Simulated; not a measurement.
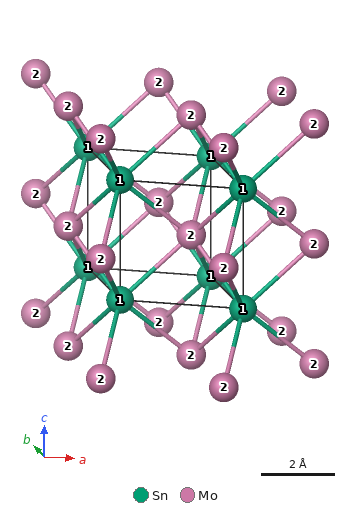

This is the input geometry for a relaxation of solid SnMo (built on the tungsten carbide_187 type) (coarse preliminary run). The picture is a ball-and-stick view of the cell of the calculation, seen slightly off an axis.

Case: tungsten carbide type (P-6m2, No. 187).

Theory: DFT r2SCAN, scalar-relativistic, plane waves, PAW.

Input file:
```yaml
crystal:
  lattice:
    - [3.5101841147, 0.0, 0.0]
    - [-1.7550920574, 3.0399086153, 0.0]
    - [0.0, 0.0, 3.423653144]
  atoms:
    - { symbol: Sn, position: [0.0, 0.0, 0.0] }
    - { symbol: Mo, position: [0.6666666667, 0.3333333333, 0.5] }
basis:
  ecutwfc: 500
kpoints:
  mp_grid: { grid: [6, 6, 6] }
hamiltonian:
  xc: r2scan
scf:
  occupations: { method: gaussian, width: 0.1 }
  lower_state_search: "off"
output:
  forces: true
  stress: true
  eigenvalues: true
relax:
  adjacent_minimum: "off"
  f_tol: 0.04
  max_steps: 70
  cell: { stress_tol: 0.4 }
```

Command:
```bash
dft run input.yaml --threads 1 --pin off --max-ram 2560MiB --backend cpu --events-out ev --progress --plain --runs-dir out
```

**Where does the relaxation end?**

No atom moves by more than 0.005 Å relative to the cell. Cell: a = b 3.510 → 3.228 Å (−8.0 %), c 3.424 → 4.151 Å (+21.2 %). Volume +2.5 %. Some distances before and after: Sn1–Mo2 2.653 → 2.790 Å. Bond angles that change, for instance: Mo2–Sn1–Mo2 80.4° → 96.2°, Sn1–Mo2–Sn1 80.4° → 96.2°, Mo2–Sn1–Mo2 82.8° → 70.7°. The space group stays P-6m2 (No. 187). The energy falls by 0.433 eV per cell of the calculation in 5 accepted moves (7 points after the start). All forces vanish by symmetry, so only the cell relaxes. Pressure: 15.87 GPa at the start and −0.12 GPa at the end. The line search rejected the trial step at point 5 of the run, counted from 0. At 1 point the geometry stayed and the basis and grid were re-selected for the new cell (energy shift of 2.7 meV per cell of the calculation at most each time). The run took 25 s on 1 thread of Intel(R) Xeon(R) 6975P-C (Granite Rapids) (shared host), peak memory 0.47 GiB.

History of the run:

| step | E − E(0), meV/atom | pressure, GPa | volume, Å³/atom | note |
| --- | --- | --- | --- | --- |
| 0 | 0.00 | 15.87 | 18.266 |  |
| 1 | -106.61 | 0.96 | 19.657 |  |
| 2 | -161.53 | 0.65 | 19.357 |  |
| 3 | -188.97 | 0.91 | 19.014 |  |
| 4 | -213.21 | 0.61 | 18.726 |  |
| 5 | -212.33 | 0.72 | 18.539 | rejected |
| 6 | -214.93 | -0.17 | 18.731 |  |
| 7 | -216.29 | -0.12 | 18.731 | same geometry, new basis |

Final geometry:

```
Sn Mo
1.0
     3.22817    0.00000    0.00000
    -1.61408    2.79568    0.00000
     0.00000    0.00000    4.15105
Sn Mo
1 1
Cartesian
  -1.6141 2.7957 0.0000
  1.6141 0.9319 2.0755
```

After the run, drawn alike:

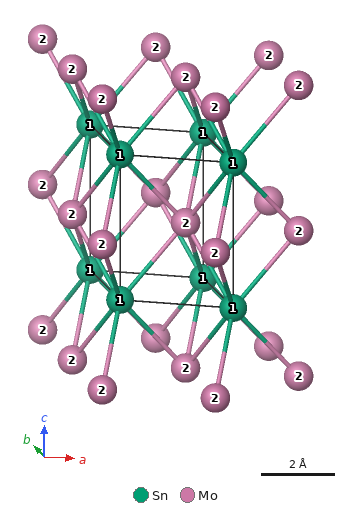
